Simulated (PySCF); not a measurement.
OsOH$_{2}$: single-point calculation

OsOH$_{2}$, computed with RKS-based PBE0, Os def2-TZVP with ECP60, O def2-TZVP, H def2-TZVP; non-relativistic Hamiltonian with a scalar-relativistic core potential; density fitting (PySCF 2.14.0).

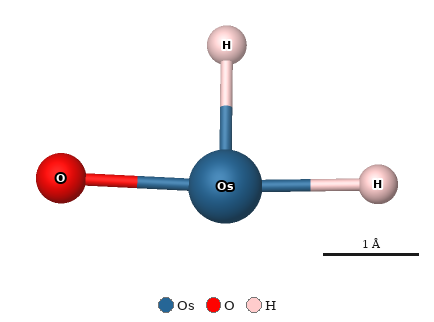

**Figure 1.** The structure (ball-and-stick view, seen at a tilt). Sticks mark near contacts. Bond lengths as drawn: H–Os 1.61 Å and O–Os 1.73 Å.

## Input file
```python
from pyscf import gto, scf, dft
mol = gto.M(atom='''
Os     0.000000     0.000000     0.000000
O     -1.728900     0.000000     0.060400
H      0.000000     0.000000     1.610000
H      1.609000     0.000000     0.056200''',
    basis={'Os': 'def2-TZVP', 'O': 'def2-TZVP', 'H': 'def2-TZVP'},
    ecp={'Os': 'def2-TZVP'},
    charge=0, spin=0)
mf = dft.RKS(mol, xc='PBE0')
mf.grids.atom_grid = (50, 194)
aux = {'Os': 'def2-universal-JKFIT', 'O': 'def2-universal-JKFIT', 'H': 'def2-universal-JKFIT'}
mf = mf.density_fit(auxbasis=aux)
mf.conv_tol = 1e-08
mf.diis_space = 10
mf.max_cycle = 60
mf.init_guess = 'minao'
mf.verbose = 4
mf.kernel()
```

The script is an equivalent of the set-up of the self-consistent field. The run itself was carried out by a driver, which started from the orbitals of the step before it where there was one and computed the further properties.

Machine: 2 threads of AMD EPYC (Zen 3), 189 GiB of memory available, shared host.

Command:
```bash
OMP_NUM_THREADS=2 python axn.py task.json out
```

## The program's output
```
init E= -149.912759186073
  HOMO = -0.483836091281735  LUMO = -0.467983740125965  gap/eV = 0.43136
cycle= 1 E= -166.83889363761  delta_E= -16.9  |g|= 0.632  |ddm|= 7.76
  HOMO = -0.215937923119533  LUMO = -0.129530865550961  gap/eV = 2.35126
cycle= 2 E= -166.064928541263  delta_E= 0.774  |g|= 2.08  |ddm|= 1.15
  HOMO = -0.210036238863375  LUMO = -0.127774297610266  gap/eV = 2.23846
cycle= 3 E= -166.868200333262  delta_E= -0.803  |g|= 0.445  |ddm|= 1.04
  HOMO = -0.268701884359139  LUMO = -0.180346200046124  gap/eV = 2.40428
cycle= 4 E= -166.910098608814  delta_E= -0.0419  |g|= 0.0762  |ddm|= 0.38
  HOMO = -0.26041631290953  LUMO = -0.169178914870901  gap/eV = 2.48270
cycle= 5 E= -166.911302130189  delta_E= -0.0012  |g|= 0.0376  |ddm|= 0.0962
  HOMO = -0.261782492858881  LUMO = -0.170715906103702  gap/eV = 2.47805
cycle= 6 E= -166.911635094639  delta_E= -0.000333  |g|= 0.0133  |ddm|= 0.0349
  HOMO = -0.261031812972476  LUMO = -0.170089247543149  gap/eV = 2.47467
cycle= 7 E= -166.911731922184  delta_E= -9.68e-05  |g|= 0.0047  |ddm|= 0.0228
  HOMO = -0.26111468751137  LUMO = -0.170516340186921  gap/eV = 2.46531
cycle= 8 E= -166.911806081883  delta_E= -7.42e-05  |g|= 0.00345  |ddm|= 0.0288
  HOMO = -0.261253969456103  LUMO = -0.170908202597289  gap/eV = 2.45843
cycle= 9 E= -166.911908429147  delta_E= -0.000102  |g|= 0.00247  |ddm|= 0.0477
  HOMO = -0.261364728808868  LUMO = -0.171289428338373  gap/eV = 2.45107
cycle= 10 E= -166.912018899917  delta_E= -0.00011  |g|= 0.00175  |ddm|= 0.0662
  HOMO = -0.261564366378494  LUMO = -0.171553863896868  gap/eV = 2.44931
cycle= 11 E= -166.912120344396  delta_E= -0.000101  |g|= 0.00178  |ddm|= 0.0983
  HOMO = -0.26167008231096  LUMO = -0.171713503247574  gap/eV = 2.44784
cycle= 12 E= -166.912137918897  delta_E= -1.76e-05  |g|= 0.000829  |ddm|= 0.0317
  HOMO = -0.26199055609948  LUMO = -0.17179290799319  gap/eV = 2.45440
cycle= 13 E= -166.912148517342  delta_E= -1.06e-05  |g|= 0.00179  |ddm|= 0.0518
  HOMO = -0.261982312328325  LUMO = -0.171798392392578  gap/eV = 2.45403
cycle= 14 E= -166.912148596001  delta_E= -7.87e-08  |g|= 0.00168  |ddm|= 0.000196
  HOMO = -0.261955514654254  LUMO = -0.17187662846483  gap/eV = 2.45117
cycle= 15 E= -166.912149188527  delta_E= -5.93e-07  |g|= 0.000516  |ddm|= 0.0016
  HOMO = -0.261931567351549  LUMO = -0.171916436458353  gap/eV = 2.44944
cycle= 16 E= -166.912149252225  delta_E= -6.37e-08  |g|= 0.000121  |ddm|= 0.00102
  HOMO = -0.261934637963705  LUMO = -0.171913137936642  gap/eV = 2.44961
cycle= 17 E= -166.912149254826  delta_E= -2.6e-09  |g|= 4.46e-05  |ddm|= 0.000224
  HOMO = -0.261931799534004  LUMO = -0.171911157878544  gap/eV = 2.44959
```

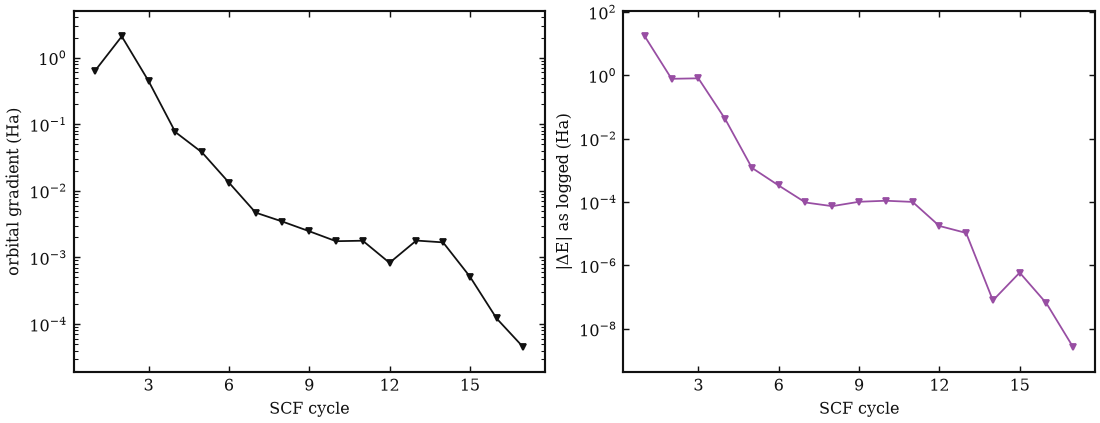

**Figure 2.** Convergence of the self-consistent field: orbital gradient and size of the energy change against the SCF cycle. The residual falls unevenly and jumps up by a factor of two or more 2 times on the way down.

```
Extra cycle  E= -166.912149250408  delta_E= 4.42e-09  |g|= 0.000162  |ddm|= 9.39e-05
converged SCF energy = -166.912149250408
```

## Summary

```json
{"quantity": "outcome", "value": "converged"}
{"quantity": "SCF energy", "value": "−166.912149 hartree"}
{"quantity": "wall time", "value": "14 s (CPU time 26 s)"}
{"quantity": "peak memory", "value": "0.4 GiB"}
```

The run takes a singlet; with an open-shell metal another spin state may lie lower.
